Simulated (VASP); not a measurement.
# 1T-CaI2 monolayer and its bilayer, part 2 of 5

Aim: relax 1T-CaI2 monolayer, place its levels against the vacuum, then find how two sheets stack and bind.

VASP 6.6.1, plane waves and PAW; the level of theory is named at each step.

So far. Step 2 (Relaxing the monolayer): The run ended after 3 ionic steps, 0.025 eV below its first step, once forces and stress met EDIFFG = -0.015. Step 3 (A second relaxation): The start already met the threshold, so nothing moved.

## Step 4: Potential and states of the slab

Level of this step: PBE with D3(BJ); plane waves and PAW (Ca_pv, I) (VASP).

A static run writes the electrostatic potential without exchange and correlation (LVHAR), which is flat in the vacuum and gives the level to count from. The dipole correction cancels the field that unlike faces would set up across the vacuum.

INCAR reads:

```
SYSTEM = CaI2
PREC = Normal
ENCUT = 350
EDIFF = 1E-06
NELM = 120
ISMEAR = 0
SIGMA = 0.03
LREAL = .FALSE.
ALGO = Fast
GGA = PE
IVDW = 12
NBANDS = 17
LORBIT = 11
LWAVE = .FALSE.
LCHARG = .TRUE.
IDIPOL = 3
LDIPOL = .TRUE.
DIPOL = 0.5 0.5 0.5
LVHAR = .TRUE.
LVACPOTAV = .TRUE.
NEDOS = 1500
LELF = .TRUE.
```

POSCAR reads:

```
CaI2
1.0
    4.4441583729      0.0000000000      0.0000000000
   -2.2220791864      3.8487540494      0.0000000000
    0.0000000000      0.0000000000     22.0000000000
Ca I
1 2
Direct
    0.0000000000      0.0000000000      0.5000000000
    0.3333333333      0.6666666667      0.4187555813
    0.6666666667      0.3333333333      0.5812444187
```

KPOINTS reads:

```
Automatic mesh
0
Gamma
9 9 1
0 0 0
```

KPOINTS_OPT reads:

```
Line mode
14
Line-mode
Reciprocal
  0.00000000   0.00000000   0.00000000 GAMMA
  0.50000000   0.00000000   0.00000000 M

  0.50000000   0.00000000   0.00000000 M
  0.33333333   0.33333333   0.00000000 K

  0.33333333   0.33333333   0.00000000 K
  0.00000000   0.00000000   0.00000000 GAMMA
```

PAW data sets: Ca_pv and I (PBE family, release 64).

On the command line:

```
mpirun -np 4 vasp_std
```

Log:

```text
[banner, memory and clock lines left out]
running    4 mpi-ranks, on    1 nodes
 distrk:  each k-point on    4 cores,    1 groups
 distr:  one band on    1 cores,    4 groups

 POSCAR found type information on POSCAR CaI
 POSCAR found :  2 types and       3 ions
 LDA part: xc-table for (Slater+PW92), standard interpolation
|                                                                             |
|           W    W    AA    RRRRR   N    N  II  N    N   GGGG   !!!           |
|           W    W   A  A   R    R  NN   N  II  NN   N  G    G  !!!           |
|           W    W  A    A  R    R  N N  N  II  N N  N  G       !!!           |
|           W WW W  AAAAAA  RRRRR   N  N N  II  N  N N  G  GGG   !            |
|           WW  WW  A    A  R   R   N   NN  II  N   NN  G    G                |
|           W    W  A    A  R    R  N    N  II  N    N   GGGG   !!!           |
|                                                                             |
|     The number of bands has been changed from the values supplied in        |
|     The orbitals not found in the WAVECAR file will be initialized with     |
|     random numbers, which is usually adequate. For correlated               |
|     calculations, however, you should redo the groundstate calculation.     |
|     I found NBANDS = 17. Now, NBANDS = 20.                                  |
|                                                                             |

 POSCAR, INCAR and KPOINTS ok, starting setup
 FFT: planning ... GRIDC
 FFT: planning ... GRID_SOFT
 FFT: planning ... GRID
 WAVECAR not read
 entering main loop
       N       E                     dE             d eps       ncg     rms          rms(c)
DAV:   1     0.162260066250E+03    0.16226E+03   -0.64256E+03   512   0.648E+02
DAV:   2     0.176041235836E+02   -0.14466E+03   -0.13831E+03   592   0.183E+02
DAV:   3    -0.812129311756E+01   -0.25725E+02   -0.24919E+02   580   0.800E+01
DAV:   4    -0.986474042163E+01   -0.17434E+01   -0.17409E+01   656   0.248E+01
DAV:   5    -0.992906576839E+01   -0.64325E-01   -0.64322E-01   744   0.480E+00    0.375E+00
RMM:   6    -0.988343585947E+01    0.45630E-01   -0.87186E-02   729   0.167E+00    0.222E+00
RMM:   7    -0.988379709303E+01   -0.36123E-03   -0.22151E-01   712   0.229E+00    0.445E-01
RMM:   8    -0.988462477176E+01   -0.82768E-03   -0.13826E-02   854   0.870E-01    0.341E-01
RMM:   9    -0.988456937070E+01    0.55401E-04   -0.52324E-03   804   0.421E-01    0.709E-02
RMM:  10    -0.988479975733E+01   -0.23039E-03   -0.14245E-03   869   0.221E-01    0.506E-02
RMM:  11    -0.988486276361E+01   -0.63006E-04   -0.50929E-04   861   0.113E-01    0.428E-02
RMM:  12    -0.988501434354E+01   -0.15158E-03   -0.17161E-04   849   0.613E-02    0.149E-02
RMM:  13    -0.988519391633E+01   -0.17957E-03   -0.95448E-05   814   0.436E-02    0.119E-02
RMM:  14    -0.988543475337E+01   -0.24084E-03   -0.45187E-05   749   0.289E-02    0.110E-02
RMM:  15    -0.988547090814E+01   -0.36155E-04   -0.16098E-05   807   0.183E-02    0.630E-03
RMM:  16    -0.988550948321E+01   -0.38575E-04   -0.73292E-06   777   0.128E-02    0.261E-03
RMM:  17    -0.988552189870E+01   -0.12415E-04   -0.23432E-06   649   0.802E-03    0.229E-03
RMM:  18    -0.988553774537E+01   -0.15847E-04   -0.10072E-06   555   0.666E-03    0.576E-04
RMM:  19    -0.988553974264E+01   -0.19973E-05   -0.87361E-07   557   0.669E-03    0.252E-04
RMM:  20    -0.988554040368E+01   -0.66104E-06   -0.96630E-07   484   0.713E-03
|                                                                             |
|           W    W    AA    RRRRR   N    N  II  N    N   GGGG   !!!           |
|           W    W   A  A   R    R  NN   N  II  NN   N  G    G  !!!           |
|           W    W  A    A  R    R  N N  N  II  N N  N  G       !!!           |
|           W WW W  AAAAAA  RRRRR   N  N N  II  N  N N  G  GGG   !            |
|           WW  WW  A    A  R   R   N   NN  II  N   NN  G    G                |
|           W    W  A    A  R    R  N    N  II  N    N   GGGG   !!!           |
|                                                                             |
|     Did not find any points to average over, which means that no vacuum     |
|     field-free region was found. Please increase the size of  your cell     |
|     in the dimension of the dipole correction to obtain accurate            |
|     workfunction values.                                                    |
|                                                                             |

   1 F= -.10527573E+02 E0= -.10527573E+02  d E =-.123999E-10
 Start KPOINTS_OPT (optional k-point list driver)
k-point batch [1-12\42]
       N       E                     dE             ncg
DAV:   1    -0.124511218988E+04   -0.32907E+04      508
DAV:   2    -0.284484305373E+04   -0.15997E+04      560
DAV:   3    -0.318740250342E+04   -0.34256E+03      616
DAV:   4    -0.320950821951E+04   -0.22106E+02      660
DAV:   5    -0.321040765727E+04   -0.89944E+00      720
DAV:   6    -0.321041981713E+04   -0.12160E-01      728
DAV:   7    -0.321042057239E+04   -0.75526E-03      752
DAV:   8    -0.321042059465E+04   -0.22262E-04      772
DAV:   9    -0.321042059597E+04   -0.13208E-05      556
DAV:  10    -0.321042059608E+04   -0.11245E-06      344
[...]
k-point batch [37-42\42]
       N       E                     dE             ncg
DAV:   1     0.172297626879E+04   -0.96739E+03      260
DAV:   2     0.957348417666E+03   -0.76563E+03      288
DAV:   3     0.792423620446E+03   -0.16492E+03      296
DAV:   4     0.782027186645E+03   -0.10396E+02      340
DAV:   5     0.781764669918E+03   -0.26252E+00      372
DAV:   6     0.781759676653E+03   -0.49933E-02      344
DAV:   7     0.781759346232E+03   -0.33042E-03      384
DAV:   8     0.781759331923E+03   -0.14309E-04      364
DAV:   9     0.781759330828E+03   -0.10954E-05      236
DAV:  10     0.781759330760E+03   -0.67873E-07      160
```

Run time: 29 s. Hardware: 4 MPI ranks of AMD EPYC 7R43, shared host; peak memory 0.59 GiB; 1.9 min of CPU time.

OUTCAR, selected parts (step 4):

```text
The static configuration has the point symmetry D_3d.

 Found     12 irreducible k-points:

   k-points           NKPTS =     12   k-points in BZ     NKDIM =     12   number of bands    NBANDS=     20

   NELECT =      22.0000    total number of electrons

 E-fermi :  -3.9412

 k-point     1 :       0.0000    0.0000    0.0000
  band No.  band energies     occupation
    ...
      7      -4.7051      2.00000
      8      -4.7051      2.00000
      9      -4.5155      2.00000
     10      -4.0661      2.00000
     11      -4.0661      2.00000
     12       0.4852      0.00000
     13       0.5682      0.00000
     14       0.5682      0.00000
     15       0.8561      0.00000
     16       1.4650      0.00000
    ...

 k-point     2 :       0.1111   -0.0000    0.0000
  band No.  band energies     occupation
    ...
      7      -4.9937      2.00000
      8      -4.7201      2.00000
      9      -4.3888      2.00000
     10      -4.3845      2.00000
     11      -4.1491      2.00000
     12       0.4157      0.00000
     13       0.7006      0.00000
     14       0.7415      0.00000
     15       1.0545      0.00000
     16       1.3073      0.00000
    ...

 Edisp (eV)   -0.64203

  Total      -0.03759    -0.03759    -0.00757    -0.00000     0.00000     0.00000
  in kB      -0.16005    -0.16005    -0.03222    -0.00000     0.00000     0.00000
  external pressure =       -0.12 kB  Pullay stress =        0.00 kB

 POSITION                                       TOTAL-FORCE (eV/Angst)
 -----------------------------------------------------------------------------------
      0.00000      0.00000     11.00000        -0.000000      0.000000      0.000000
     -0.00000      2.56584      9.21262        -0.000000      0.000000     -0.001854
      2.22208      1.28292     12.78738         0.000000     -0.000000      0.001854
 -----------------------------------------------------------------------------------
    total drift:                                0.000000     -0.000000      0.000000

  FREE ENERGIE OF THE ION-ELECTRON SYSTEM (eV)
  ---------------------------------------------------
  free  energy   TOTEN  =       -10.5275731340 eV

  energy  without entropy=      -10.5275731340  energy(sigma->0) =      -10.52757313

 vacuum level on the upper side and lower side of the slab         2.577         2.577

[... 9 parts as in an earlier step ...]

[... 5 further parts left out ...]
```

This step gave:

| Quantity | Value |
| --- | --- |
| Fermi energy | -3.941 eV |
| least gap on mesh and path | 3.789 eV |
| least direct gap on mesh and path | 4.433 eV |
| vacuum levels | 2.577, 2.577 eV |
| ionisation potentials of the upper and lower face | 6.643, 6.643 eV |
| electron affinities of the upper and lower face | 2.854, 2.854 eV |

Electronic bands along the path, in eV, zero at the valence-band top; v1 is the highest filled band, c1 the lowest empty one:

```csv
point,v4,v3,v2,v1,c1,c2,c3,c4
Γ,-0.64,-0.45,0.00,0.00,4.55,4.63,4.63,4.92
M,-0.84,-0.80,-0.70,-0.67,3.79,5.53,5.65,5.90
K,-1.67,-1.13,-0.78,-0.78,4.95,5.09,5.09,6.02
Γ,-0.64,-0.45,0.00,0.00,4.55,4.63,4.63,4.92
```

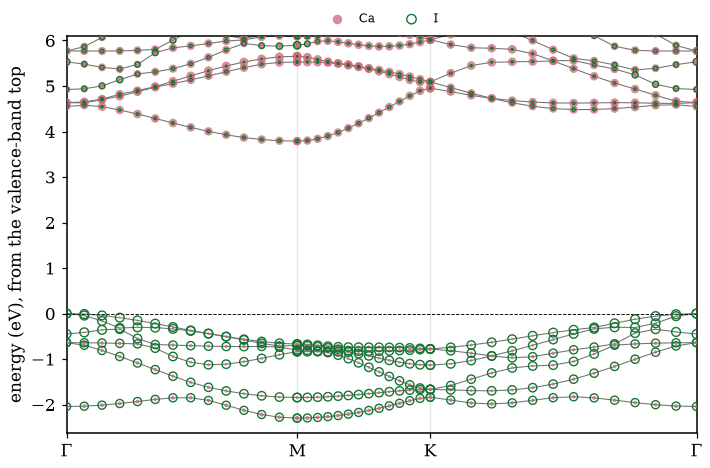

Electronic bands along the path; dots are coloured as in the legend, and their area grows with the weight.

Zero at the Fermi level. Planar average of the electrostatic potential against height:

```csv
height (Å),planar average of the electrostatic potential (eV)
0,6.52
2,6.52
4,6.52
6,6.51
8,5.23
10,-1.50
12,-1.50
14,5.23
16,6.51
18,6.52
20,6.52
```

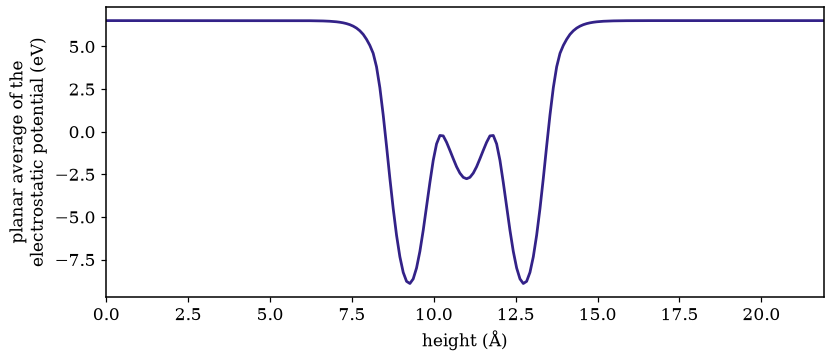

Planar average of the electrostatic potential against height.

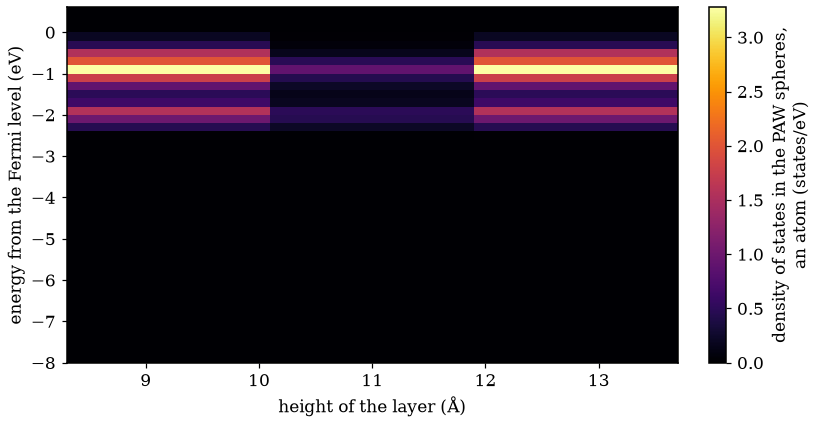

Density of states in the PAW spheres, an atom over height of the layer and energy from the Fermi level.

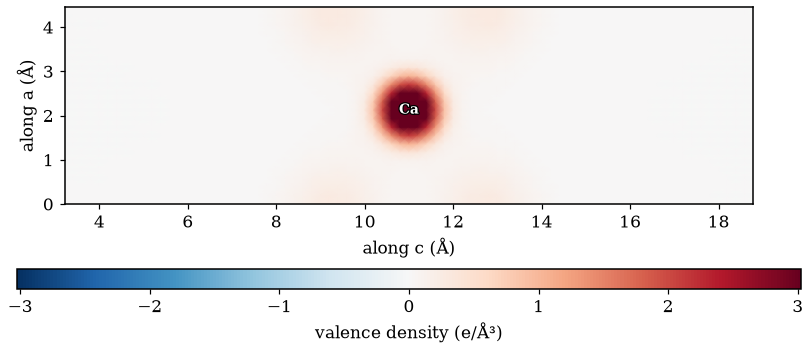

Valence density in the ca plane at fractional y = 0.000, with atoms of Ca within 0.2 Å of it. It is the smooth field of the valence electrons, not physical close to the nuclei. The map starts off the cell's origin, so that atoms lie inside it. The far vacuum is left out of the map.

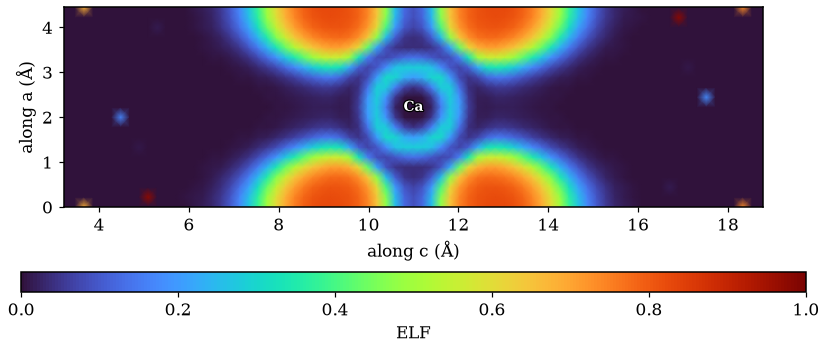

ELF in the ca plane at fractional y = 0.000, with atoms of Ca within 0.2 Å of it. It is the smooth field of the valence electrons, not physical close to the nuclei. The map starts off the cell's origin, so that atoms lie inside it. The far vacuum is left out of the map.

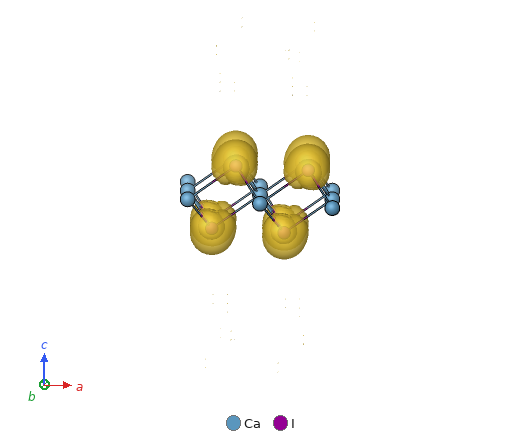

Surface of ELF = 0.85. 2×2×1 cells are drawn.

The map of layer states is cut here 0.5 eV above the Fermi level, so it leaves out the states above that.

The vacuum level lies 6.64 eV above the highest filled level at the upper face; both faces agree, as the slab has next to no dipole.

The program found no field-free point at its default tolerance, but its printed level agrees with the flat part of the planar average.

## Step 5: The slab in a field, field -0.1

A field across the slab, with the atoms held, gives the electronic response: the dipole changes linearly with the field, and the energy has a linear term from the slab's own dipole and a quadratic one from its polarisability.

INCAR reads:

```
SYSTEM = CaI2
PREC = Normal
ENCUT = 350
EDIFF = 1E-06
NELM = 120
ISMEAR = 0
SIGMA = 0.03
LREAL = .FALSE.
ALGO = Fast
GGA = PE
IVDW = 12
NBANDS = 17
LORBIT = 11
LWAVE = .FALSE.
LCHARG = .FALSE.
KPAR = 4
IDIPOL = 3
LDIPOL = .TRUE.
DIPOL = 0.5 0.5 0.5
EFIELD = -0.1
```

POSCAR is that of step 4.

KPOINTS is that of step 4.

On the command line:

```
mpirun -np 4 vasp_std
```

Log:

```text
[... set-up lines as in an earlier step ...]
 entering main loop
       N       E                     dE             d eps       ncg     rms          rms(c)
DAV:   1     0.159287927815E+03    0.15929E+03   -0.65507E+03   442   0.754E+02
DAV:   2     0.166431405035E+02   -0.14264E+03   -0.13741E+03   539   0.203E+02
DAV:   3    -0.823557079780E+01   -0.24879E+02   -0.24247E+02   482   0.925E+01
DAV:   4    -0.989663159307E+01   -0.16611E+01   -0.16591E+01   622   0.282E+01
DAV:   5    -0.993938404918E+01   -0.42752E-01   -0.42747E-01   680   0.427E+00    0.378E+00
RMM:   6    -0.988692185013E+01    0.52462E-01   -0.10576E-01   617   0.208E+00    0.224E+00
RMM:   7    -0.988672993707E+01    0.19191E-03   -0.30247E-01   619   0.287E+00    0.487E-01
RMM:   8    -0.988784296951E+01   -0.11130E-02   -0.19496E-02   710   0.114E+00    0.499E-01
RMM:   9    -0.988811522970E+01   -0.27226E-03   -0.41232E-03   753   0.449E-01    0.541E-01
RMM:  10    -0.988700459044E+01    0.11106E-02   -0.35175E-03   635   0.375E-01    0.588E-01
RMM:  11    -0.988916349097E+01   -0.21589E-02   -0.69728E-03   720   0.433E-01    0.129E+00
RMM:  12    -0.989424658902E+01   -0.50831E-02   -0.80090E-02   744   0.119E+00    0.111E+00
RMM:  13    -0.989617195161E+01   -0.19254E-02   -0.47132E-03   747   0.358E-01    0.152E+00
RMM:  14    -0.989546475608E+01    0.70720E-03   -0.30491E-04   727   0.139E-01    0.147E+00
RMM:  15    -0.989634722826E+01   -0.88247E-03   -0.21648E-04   725   0.789E-02    0.154E+00
RMM:  16    -0.988976241267E+01    0.65848E-02   -0.98581E-03   745   0.415E-01    0.963E-01
RMM:  17    -0.988826617774E+01    0.14962E-02   -0.29741E-03   731   0.222E-01    0.583E-01
RMM:  18    -0.988821026216E+01    0.55916E-04   -0.10148E-04   740   0.628E-02    0.532E-01
RMM:  19    -0.988818651910E+01    0.23743E-04   -0.12195E-05   714   0.245E-02    0.522E-01
RMM:  20    -0.988824065391E+01   -0.54135E-04   -0.47271E-06   622   0.157E-02    0.535E-01
RMM:  21    -0.988838155319E+01   -0.14090E-03   -0.70796E-05   728   0.480E-02    0.530E-01
RMM:  22    -0.988788325683E+01    0.49830E-03   -0.11476E-03   771   0.138E-01    0.259E-01
RMM:  23    -0.988786232128E+01    0.20936E-04   -0.52047E-04   758   0.903E-02    0.655E-02
RMM:  24    -0.988792543247E+01   -0.63111E-04   -0.13449E-04   753   0.495E-02    0.513E-02
RMM:  25    -0.988794583956E+01   -0.20407E-04   -0.28044E-05   660   0.282E-02    0.324E-02
RMM:  26    -0.988796739207E+01   -0.21553E-04   -0.67509E-06   618   0.156E-02    0.252E-02
RMM:  27    -0.988797036692E+01   -0.29748E-05   -0.60866E-06   595   0.133E-02    0.741E-03
RMM:  28    -0.988797690198E+01   -0.65351E-05   -0.67990E-07   403   0.867E-03    0.389E-03
RMM:  29    -0.988798040554E+01   -0.35036E-05   -0.11683E-06   430   0.101E-02    0.640E-04
RMM:  30    -0.988798130092E+01   -0.89538E-06   -0.14886E-06   429   0.104E-02
   1 F= -.10530014E+02 E0= -.10530014E+02  d E =-.562925E-16
```

It took 23 s on 4 MPI ranks; peak memory 0.78 GiB.

From OUTCAR (step 5):

```text
   NELECT =      22.0000    total number of electrons

 dipolmoment           0.000000      0.000000     -0.048738 electrons x Angstroem

 E-fermi :  -3.9018

 k-point     1 :       0.0000    0.0000    0.0000
  band No.  band energies     occupation
    ...
      7      -4.7074      2.00000
      8      -4.7074      2.00000
      9      -4.5153      2.00000
     10      -4.0651      2.00000
     11      -4.0651      2.00000
     12       0.4830      0.00000
     13       0.5675      0.00000
     14       0.5675      0.00000
     15       0.8450      0.00000
     16       1.4756      0.00000
    ...

 Edisp (eV)   -0.64203

  Total      -0.03460    -0.03460    -0.00786    -0.00000     0.00000     0.00000
  in kB      -0.14733    -0.14733    -0.03348    -0.00000     0.00000     0.00000
  external pressure =       -0.11 kB  Pullay stress =        0.00 kB

 POSITION                                       TOTAL-FORCE (eV/Angst)
 -----------------------------------------------------------------------------------
      0.00000      0.00000     11.00000         0.000000     -0.000000      0.044480
     -0.00000      2.56584      9.21262         0.000000      0.000000     -0.024784
      2.22208      1.28292     12.78738        -0.000000     -0.000000     -0.019696
 -----------------------------------------------------------------------------------
    total drift:                               -0.000000     -0.000000      0.000282

  FREE ENERGIE OF THE ION-ELECTRON SYSTEM (eV)
  ---------------------------------------------------
  free  energy   TOTEN  =       -10.5300140312 eV

  energy  without entropy=      -10.5300140312  energy(sigma->0) =      -10.53001403

 vacuum level on the upper side and lower side of the slab         3.341         1.762

[... 8 parts as in an earlier step ...]

[... 9 further parts left out ...]
```

This step gave:

| Property | Result |
| --- | --- |
| electronic cycles | 30 |
| Fermi energy | -3.902 eV |
| dipole moment | 0, 0, -0.04874 e·Å |
| gap on the k-mesh | 3.806 eV |
| least direct gap on the k-mesh | 4.432 eV |

VASP counts the dipole in electrons times Å, so a positive number points the physical dipole along −c. A positive EFIELD is likewise a physical field along −c.

Energy at zero smearing: -10.53001 eV.

## Step 6: The slab in a field, field 0.1

Edit INCAR of step 5 so:

```diff
@@ -19,2 +19,2 @@
 DIPOL = 0.5 0.5 0.5
-EFIELD = -0.1
+EFIELD = 0.1
```

POSCAR is that of step 5.

KPOINTS is that of step 5.

On the command line:

```
mpirun -np 4 vasp_std
```

Log:

```text
[... set-up lines as in an earlier step ...]
 entering main loop
       N       E                     dE             d eps       ncg     rms          rms(c)
DAV:   1     0.159638461379E+03    0.15964E+03   -0.65492E+03   442   0.754E+02
DAV:   2     0.161999282259E+02   -0.14344E+03   -0.13922E+03   549   0.204E+02
DAV:   3    -0.840492217400E+01   -0.24605E+02   -0.24264E+02   494   0.920E+01
DAV:   4    -0.990462972216E+01   -0.14997E+01   -0.14982E+01   639   0.270E+01
[...]
RMM:  19    -0.988797562183E+01   -0.81689E-05   -0.48010E-07   428   0.812E-03    0.589E-04
RMM:  20    -0.988798125696E+01   -0.56351E-05   -0.10120E-06   450   0.969E-03    0.522E-04
RMM:  21    -0.988798175731E+01   -0.50035E-06   -0.13409E-06   440   0.970E-03
   1 F= -.10530014E+02 E0= -.10530014E+02  d E =-.118954E-18
```

Elapsed: 16 s, on 4 MPI ranks; peak memory 0.78 GiB.

From OUTCAR (step 6):

```text
 Edisp (eV)   -0.64203

  Total      -0.03672    -0.03672    -0.01085    -0.00000     0.00000     0.00000
  in kB      -0.15636    -0.15636    -0.04620    -0.00000     0.00000     0.00000
  external pressure =       -0.12 kB  Pullay stress =        0.00 kB

 POSITION                                       TOTAL-FORCE (eV/Angst)
 -----------------------------------------------------------------------------------
      0.00000      0.00000     11.00000         0.000000      0.000000     -0.044433
     -0.00000      2.56584      9.21262        -0.000000      0.000000      0.019937
      2.22208      1.28292     12.78738         0.000000     -0.000000      0.024496
 -----------------------------------------------------------------------------------
    total drift:                                0.000000      0.000000     -0.000039

  FREE ENERGIE OF THE ION-ELECTRON SYSTEM (eV)
  ---------------------------------------------------
  free  energy   TOTEN  =       -10.5300144876 eV

  energy  without entropy=      -10.5300144876  energy(sigma->0) =      -10.53001449

[... 2 parts as in an earlier step ...]

[... 1 further part left out ...]
[key lines of the parts left out:]
E-fermi :  -3.8855
```

Numbers from this step:

```yaml
electronic_cycles: 21
fermi_energy: -3.885 eV
dipole_moment: 0, 0, 0.04874 e·Å
```

Energy at zero smearing: -10.53001 eV.

(Continued in part 3 of 5.)

[Lines on the potential files, build, host, timing and source positions are cut from VASP's logs without a mark.]

[Logs are printed without paths, hosts, clocks, repeated set-up lines and the standing remarks that a program may print on its own settings, such as how far it seeks lower states.]

[Hosts, paths, dates, database ids (printed as entryN), source tags and the programs' standing remarks are cut or masked in the printed files.]

[Runs that stopped without an error message from VASP are left out.]

[In band tables of VASP the shares of atoms and orbitals are scaled to a sum of 1 inside the atoms' spheres.]
